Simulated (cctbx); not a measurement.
# What bonding does to the structure factors of ScGa₃

ScGa₃ in the cubic space group Pm3̄m; a = 4.117 Å. Static structure factors of the conventional cell, from a density by PBE in GPAW (a 450 eV cutoff and 6 × 6 × 6 k-points), are set against those of free spherical atoms at the same places. The geometry is the one relaxed with PBE.

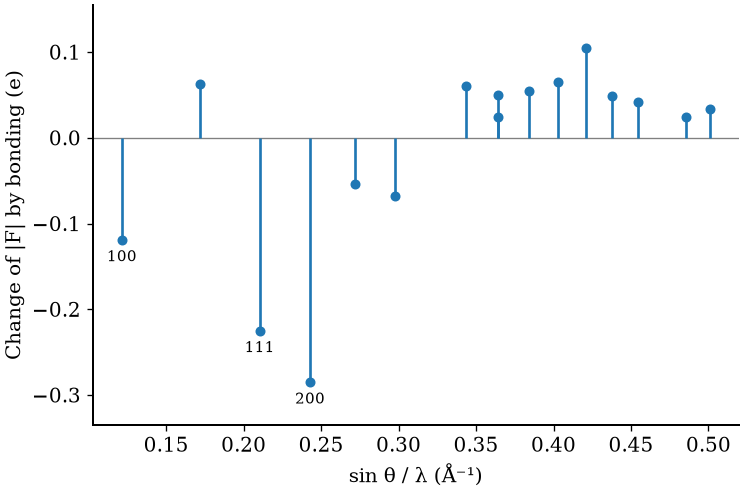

Among the reflections shown the largest change is on 200: |F| goes from 83.96 to 83.67 e, a change of −0.3 %. Past 0.34 Å⁻¹ no reflection shown changes by more than 0.11 e. Bonding rearranges the outer electrons, which are spread out and therefore scatter to small angles alone.

Unless a measurement is named, the values are calculated.

Wall times in the study that this comes from, which may hold more runs than are used here (ScGa3), on shared hosts:

| program | run | level | atoms | k-mesh | cutoff | hardware | wall time |
| --- | --- | --- | --- | --- | --- | --- | --- |
| GPAW | SCF and density | PBE | 4 | 6×6×6 | 450 eV | 4 MPI ranks of Arm Neoverse N1 | 12 s |
| cctbx | structure factors | – | – | – | – | 1 thread of Arm Neoverse N1 | 0.41 s |

Each time is that of one step. Some steps read the files of earlier runs, which need not all be listed here.
